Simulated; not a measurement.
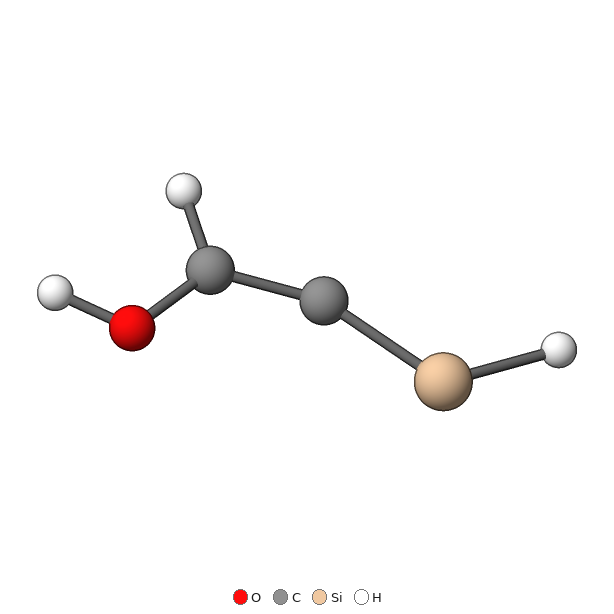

The species has charge +1 and is a spin singlet. Computed geometry: PBE0-D4/def2-TZVP optimisation. No frequency run is at hand to confirm it as a minimum. Level of theory: RKS PBE0-D4/def2-TZVPP.

What does the calculation give?

The species is C₂H₃OSi⁺.
- HOMO energy (Kohn–Sham orbital): −13.12 eV
- LUMO energy (Kohn–Sham orbital): −8.81 eV
- HOMO–LUMO gap: 4.32 eV
- dispersion correction: −9.1 kJ/mol

Cost: the PBE0-D4/def2-TZVPP run behind this (7 atoms in its input) took 2.4 s of wall time on 2 threads of Arm Neoverse V1. The host was shared, and the program was a development build.
